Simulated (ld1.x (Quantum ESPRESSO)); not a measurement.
# Er: generating and testing a PAW potential

Aim: build the potential from the settings below, then test how well it stands in for the atom: other configurations, scattering, ghost states and the plane-wave cutoff that it needs.

Program: ld1.x (Quantum ESPRESSO) 7.5. Reference atom: LDA (PW92), scalar-relativistic, spherical and spin-unpolarised. All values are calculated.

### Step 1. The design

The settings as typed:

* element: erbium (Er, Z = 68)
* type: PAW
* frozen core: [Xe]
* valence charge: 14
* reference configuration: 4f12 5d0 6s0 6p0 (charge +2)
* partial waves: 6s (bound, empty): rcut 2.75, rcutus 3.25 bohr; 6s channel at -0.3 Ry: rcut 2.75, rcutus 3.25 bohr; 6p (bound, empty): rcut 2.85, rcutus 3.95 bohr; 6p channel at 1.75 Ry: rcut 2.85, rcutus 3.95 bohr; 5d (bound, empty): rcut 2.75, rcutus 3.00 bohr; 5d channel at 0.4 Ry: rcut 2.75, rcutus 3.00 bohr; 4f (bound): rcut 0.85, rcutus 1.10 bohr; 4f channel at -0.5 Ry: rcut 0.85, rcutus 1.10 bohr
* local potential: all-electron potential smoothed inside 1.15 bohr (lloc = -1)
* core correction: not asked for
* augmentation charge: PSQ, inside the norm-conserving radii

The nodes and maxima of the atom's own shells, from an earlier all-electron run, set the scale for the radii.

All-electron outer shells of the reference configuration (LDA (PW92), scalar-relativistic, ld1.x):

| shell | level (eV) | outermost node (bohr) | outermost maximum (bohr) |
| --- | --- | --- | --- |
| 5s | -66.60 | 0.60 | 1.11 |
| 5p | -41.02 | 0.65 | 1.28 |
| 4f | -17.75 | – | 0.51 |
| 6s | -14.88 | 1.50 | 2.91 |
| 5d | -13.66 | 0.73 | 1.90 |
| 6p | -10.14 | 1.80 | 3.64 |

### Step 2. Generation

Er.in

```
 &input
   title='Er', zed=68., rel=1, dft='PW', iswitch=3,
   config='[Xe] 4f12 5d0 6s0 6p0',
   nld=4, rlderiv=4.30, eminld=-3.0, emaxld=5.0, deld=0.02
 /
 &inputp
   pseudotype=3, lpaw=.true., tm=.true., lloc=-1, rcloc=1.15,
   nlcc=.false.,
   which_augfun='PSQ', rmatch_augfun_nc=.true.,
   file_pseudopw='Er.UPF', file_wfcaegen='ae.wfc', file_wfcncgen='nc.wfc', file_beta='beta', file_chi='chi', file_wfcusgen='us.wfc'
 /
8
6S  1  0   0.00   0.00  2.75  3.25  0.0
6S  1  0   0.00  -0.30  2.75  3.25  0.0
6P  2  1   0.00   0.00  2.85  3.95  0.0
6P  2  1   0.00   1.75  2.85  3.95  0.0
5D  3  2   0.00   0.00  2.75  3.00  0.0
5D  3  2   0.00   0.40  2.75  3.00  0.0
4F  4  3  12.00   0.00  0.85  1.10  0.0
4F  4  3   0.00  -0.50  0.85  1.10  0.0
 &test
   configts(1)='4f12 5d0 6s0 6p0'
 /
```

Command:

```sh
ld1.x < Er.in > Er.out
```

Output in Er.out (without the banner and most projector matrices):

```text
     Program LD1 v.7.5
     --------------------------- All-electron run ----------------------------

     Er
     scalar relativistic calculation

     atomic number is 68.00
     dft =PW   lsd =0 sic =0 latt =0  beta=0.20 tr2=1.0E-14
     Exchange-correlation= PW
                           (   1   4   0   0   0   0   0)
     mesh =1267 r(mesh) = 100.03222 a.u. xmin = -7.00 dx = 0.01250
     1 Ry =  13.60569312 eV, c = 137.03599908

     n l     nl                  e(Ry)          e(Ha)          e(eV)
     1 0     1S 1( 2.00)     -4214.4075     -2107.2037    -57339.9345
     2 0     2S 1( 2.00)      -708.9638      -354.4819     -9645.9438
     2 1     2P 1( 6.00)      -627.4123      -313.7061     -8536.3791
     3 0     3S 1( 2.00)      -159.6241       -79.8120     -2171.7960
     3 1     3P 1( 6.00)      -134.8200       -67.4100     -1834.3199
     4 0     4S 1( 2.00)       -32.2887       -16.1444      -439.3106
     4 1     4P 1( 6.00)       -24.1281       -12.0641      -328.2801
     3 2     3D 1(10.00)      -103.7183       -51.8591     -1411.1590
     5 0     5S 1( 2.00)        -4.8949        -2.4474       -66.5981
     5 1     5P 1( 6.00)        -3.0151        -1.5076       -41.0227
     4 2     4D 1(10.00)       -13.1982        -6.5991      -179.5707
     4 3     4F 1(12.00)        -1.3049        -0.6525       -17.7545
     5 2     5D 1( 0.00)        -1.0041        -0.5020       -13.6615
     6 0     6S 1( 0.00)        -1.0940        -0.5470       -14.8850
     6 1     6P 1( 0.00)        -0.7453        -0.3727       -10.1410

     final scf error:  4.6E-15 reached in  24 iterations

     Etot =  -26154.839323 Ry,  -13077.419661 Ha, -355854.717505 eV

     Ekin =   28353.084001 Ry,   14176.542001 Ha,  385763.360012 eV
     Encl =  -64139.252182 Ry,  -32069.626091 Ha, -872658.982320 eV
     Eh   =   10169.432616 Ry,    5084.716308 Ha,  138362.179406 eV
     Exc  =    -538.103758 Ry,    -269.051879 Ha,   -7321.274604 eV

     normalization and overlap integrals

     s(1S/1S) =  1.000000  <r> =   0.0204  <r2> =    0.0006  r(max) =   0.0128
     s(2S/2S) =  1.000000  <r> =   0.0865  <r2> =    0.0088  r(max) =   0.0728
     s(2P/2P) =  1.000000  <r> =   0.0767  <r2> =    0.0072  r(max) =   0.0596
     s(3S/3S) =  1.000000  <r> =   0.2256  <r2> =    0.0581  r(max) =   0.2081
     s(3P/3P) =  1.000000  <r> =   0.2247  <r2> =    0.0585  r(max) =   0.2030
     s(4S/4S) =  1.000000  <r> =   0.5084  <r2> =    0.2920  r(max) =   0.4750
     s(4P/4P) =  1.000000  <r> =   0.5394  <r2> =    0.3313  r(max) =   0.4931
     s(3D/3D) =  1.000000  <r> =   0.2039  <r2> =    0.0488  r(max) =   0.1662
     s(5S/5S) =  1.000000  <r> =   1.2512  <r2> =    1.7645  r(max) =   1.1113
     s(5P/5P) =  1.000000  <r> =   1.4858  <r2> =    2.5127  r(max) =   1.2751
     s(4D/4D) =  1.000000  <r> =   0.5842  <r2> =    0.3965  r(max) =   0.5120
     s(4F/4F) =  1.000000  <r> =   0.8192  <r2> =    0.9150  r(max) =   0.5056
     s(5D/5D) =  1.000000  <r> =   2.4066  <r2> =    6.8039  r(max) =   1.9022
     s(6S/6S) =  1.000000  <r> =   3.2591  <r2> =   11.8939  r(max) =   2.9095
     s(6P/6P) =  1.000000  <r> =   4.0807  <r2> =   18.7198  r(max) =   3.6437

     ------------------------ End of All-electron run ------------------------

     --------------------- Generating PAW atomic setup --------------------

      Generating local potential from pseudized AE potential:
      Matching radius rcloc =   1.1500

      Local pseudo, rcloc= 1.139 Estimated cut-off energy=    18.82 Ry

      Computing core charge for PAW:

       r > 0.68 : true rho core
       r < 0.68 : rho core = a sin(br)/r    a=  66.41  b=   3.73

      Integrated core pseudo-charge :  24.74
      Wfc-us  6S rcutus= 3.256  Estimated cut-off energy=     4.41 Ry
      Wfc-us  6S rcutus= 3.256  Estimated cut-off energy=     6.03 Ry
      Wfc-us  6P rcutus= 3.977  Estimated cut-off energy=     4.85 Ry
      Wfc-us  6P rcutus= 3.977  Estimated cut-off energy=     4.48 Ry
      Wfc-us  5D rcutus= 3.021  Estimated cut-off energy=    12.78 Ry
      Wfc-us  5D rcutus= 3.021  Estimated cut-off energy=    23.28 Ry
      Wfc-us  4F rcutus= 1.111  Estimated cut-off energy=   127.96 Ry
      Wfc-us  4F rcutus= 1.111  Estimated cut-off energy=   136.31 Ry

     Required augmentation: PSQ   radius:    3.950000

     Q pseudized with Bessel functions
     Expected ecutrho=     791.5566 due to l1=  2   l2=  3

     Estimated PAW energy = -671.576406 Ryd

     The PAW screened D coefficients
     2.09664     1.82068     0.00000     0.00000     0.00000     0.00000
     0.00000     0.00000
     1.82068     1.59170     0.00000     0.00000     0.00000     0.00000
     0.00000     0.00000
     0.00000     0.00000     0.61853     1.00146     0.00000     0.00000
     0.00000     0.00000
     0.00000     0.00000     1.00146     1.89247     0.00000     0.00000
     0.00000     0.00000
     0.00000     0.00000     0.00000     0.00000    -0.09009     0.57418
     0.00000     0.00000
     0.00000     0.00000     0.00000     0.00000     0.57418     0.72538
     0.00000     0.00000
     0.00000     0.00000     0.00000     0.00000     0.00000     0.00000
    -3.74776    -2.04331
     0.00000     0.00000     0.00000     0.00000     0.00000     0.00000
    -2.04331    -1.10417

     The PAW descreened D coefficients (US)
     1.56516     0.91863     0.00000     0.00000     0.00000     0.00000
     0.00000     0.00000
     0.91863     0.43889     0.00000     0.00000     0.00000     0.00000
     0.00000     0.00000
     0.00000     0.00000     1.44392     1.85914     0.00000     0.00000
     0.00000     0.00000
     0.00000     0.00000     1.85914     0.76162     0.00000     0.00000
     0.00000     0.00000
     0.00000     0.00000     0.00000     0.00000     3.13895     1.90440
     0.00000     0.00000
     0.00000     0.00000     0.00000     0.00000     1.90440    -7.04101
     0.00000     0.00000
     0.00000     0.00000     0.00000     0.00000     0.00000     0.00000
    12.57235     7.63866
     0.00000     0.00000     0.00000     0.00000     0.00000     0.00000
     7.63866     5.19613

     ------------------- End of pseudopotential generation -------------------

     [... the all-electron block is printed once more ...]


     Computing logarithmic derivative in   4.31355
     Computing logarithmic derivative in   4.31355
     Computing the partial wave expansion
     R is outside the sphere for l=    0 j= 0.00
     R is outside the sphere for l=    0 j= 0.00
     R is outside the sphere for l=    1 j= 0.00
     R is outside the sphere for l=    1 j= 0.00
     R is outside the sphere for l=    2 j= 0.00
     R is outside the sphere for l=    2 j= 0.00
     R is outside the sphere for l=    3 j= 0.00
     R is outside the sphere for l=    3 j= 0.00

     ---------------------- Testing the pseudopotential ----------------------

     Er
     scalar relativistic calculation

     atomic number is 68.00   valence charge is 14.00
     dft = SLA  PW   NOGX NOGC   lsd =0 sic =0 latt =0  beta=0.20 tr2=1.0E-14
     mesh =1267 r(mesh) = 100.03222 xmin = -7.00 dx = 0.01250

     n l     nl             e AE (Ry)        e PS (Ry)    De AE-PS (Ry)
     4 3     4F   1(12.00)       -1.30493       -1.30493       -0.00000
     3 2     5D   1( 0.00)       -1.00410       -1.00411        0.00001
     1 0     6S   1( 0.00)       -1.09403       -1.09404        0.00001
     2 1     6P   1( 0.00)       -0.74535       -0.74538        0.00004

     eps = 6.1E-15  iter = 12

     Etot =  -26154.839323 Ry,  -13077.419661 Ha, -355854.717505 eV
     Etotps =  -671.576331 Ry,    -335.788166 Ha,   -9137.261471 eV

     Ekin =     571.163450 Ry,     285.581725 Ha,    7771.074622 eV
     Encl =    -871.300167 Ry,    -435.650083 Ha,  -11854.642684 eV
     Ehrt =     166.664142 Ry,      83.332071 Ha,    2267.581171 eV
     Ecxc =    -538.103757 Ry,    -269.051878 Ha,   -7321.274581 eV

     ---------------------- End of pseudopotential test ----------------------
```

Run time: 2.7 s. Hardware: 1 thread of Intel Xeon Platinum 8488C, shared host. (Generation and the later configuration tests together.)

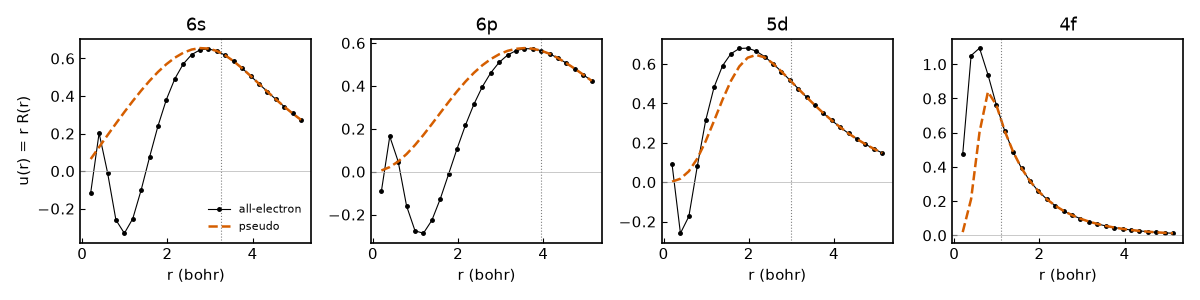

Bound waves of the atom and their pseudo partners (6s, 6p, 5d, 4f), with the matching radii dotted. The curves join 26 sampled radii, too few to resolve the innermost nodes.

### Step 3. Configuration tests

Er.test.in

```
 &input
   title='Er', zed=68., rel=1, dft='PW', iswitch=2,
   config='[Xe] 4f12 5d0 6s0 6p0'
 /
 &test
   file_pseudo='Er.UPF', nconf=10,
   configts(1)='4f12 5d0 6s0 6p0',
   configts(2)='4f12 5d0 6s2 6p0',
   configts(3)='4f12 5d0 6s1 6p0',
   configts(4)='4f11 5d0 6s0 6p0',
   configts(5)='4f12 5d1 6s0 6p0',
   configts(6)='4f12 5d0.5 6s1.5 6p0',
   configts(7)='4f12 5d0 6s1.5 6p0',
   configts(8)='4f12 5d0 6s0 6p2',
   configts(9)='4f12 5d0 6s0 6p0', lsdts(9)=1,
   configts(10)='4f12 5d0 6s2 6p0', lsdts(10)=1
 /
```

Command:

```sh
ld1.x < Er.test.in > Er.test.out
```

Er.test.out, the pseudopotential blocks:

```text
     ---------------------- Testing the pseudopotential ----------------------

     Er
     scalar relativistic calculation

     atomic number is 68.00   valence charge is 14.00
     dft =SLA  PW   NOGX NOGC   lsd =0 sic =0 latt =0  beta=0.20 tr2=1.0E-14
     mesh =1267 r(mesh) = 100.03222 xmin = -7.00 dx = 0.01250

     n l     nl             e AE (Ry)        e PS (Ry)    De AE-PS (Ry)
     4 3     4F   1(12.00)       -1.30493       -1.30493       -0.00000
     3 2     5D   1( 0.00)       -1.00410       -1.00411        0.00001
     1 0     6S   1( 0.00)       -1.09403       -1.09404        0.00001
     2 1     6P   1( 0.00)       -0.74535       -0.74538        0.00004

     eps = 6.1E-15  iter = 12

     Etot =  -26154.839323 Ry,  -13077.419661 Ha, -355854.717507 eV
     Etotps =  -671.576331 Ry,    -335.788166 Ha,   -9137.261471 eV

     Ekin =     571.163450 Ry,     285.581725 Ha,    7771.074622 eV
     Encl =    -871.300167 Ry,    -435.650083 Ha,  -11854.642684 eV
     Ehrt =     166.664142 Ry,      83.332071 Ha,    2267.581171 eV
     Ecxc =    -538.103757 Ry,    -269.051878 Ha,   -7321.274581 eV

     ---------------------- End of pseudopotential test ----------------------
```

9 tests gave no usable energy difference (4f12 5d0 6s2 6p0; 4f12 5d0 6s1 6p0; 4f11 5d0 6s0 6p0; 4f12 5d1 6s0 6p0; others); the test run stopped with "negative rho".

### Step 4. Does it scatter like the atom?

Taken from the files of the generation run. The phase is arctan(r·u′/u) with u = r·R, unwrapped, with energies in Ry. A pole is an energy at which the radial function vanishes at the test radius. The pseudo phase is shifted by a multiple of π to meet the all-electron one at the reference energy. Levels narrower than the energy grid can be missing from the poles. Left out: s, p, d, where the overlap operator is not positive , so their phases aren't trusted. The last column is the largest difference on the grid between −1 and +1 Ry.

| channel | radius (bohr) | reference (Ry) | poles AE | poles PS | window around the reference with phases within 0.05 rad (Ry) | largest difference near zero (rad) |
| --- | --- | --- | --- | --- | --- | --- |
| f | 4.31 | -1.30 | -1.31, 0.71, 3.28 | -1.31, 0.71, 3.28 | the whole range | 0.000 |

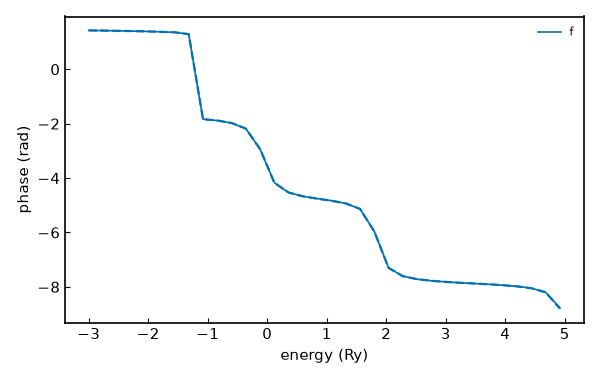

Phases by channel: all-electron solid, pseudo dashed.

### Step 5. Cutoff and ghost test in a Bessel basis

A separate test, outside the generator: the pseudo-atom's Hamiltonian at the reference potential is diagonalised in spherical Bessel functions j_l(qr) that vanish at 20 bohr, with q² up to the cutoff.

No cutoffs are read. The overlap operator is not positive in s, p, d (lowest eigenvalue -1.724), so the test is not defined there. The ghost test is not conclusive.

### Step 6. Results

```
                                                quantity                        value
                                                 cutoffs               not determined
                                            bound ghosts               not determined
                                     configuration tests  no usable energy difference
largest phase difference near zero energy, channels read                    0.000 rad
         lowest eigenvalue of the overlap (Bessel basis)                   -1.724 (d)
               density cutoff estimated by the generator                       792 Ry
```

The overlap operator is not positive definite in s, p, d, so a plane-wave run would break down once the basis is large enough. The test run broke off, so later configurations gave nothing; no test gave an energy difference. No cutoffs are read. Ghosts could not be judged. Near zero energy the phases of the channels with partial waves that could be evaluated agree within 0.001 rad. These are tests on the free atom; a crystal test is still owed.
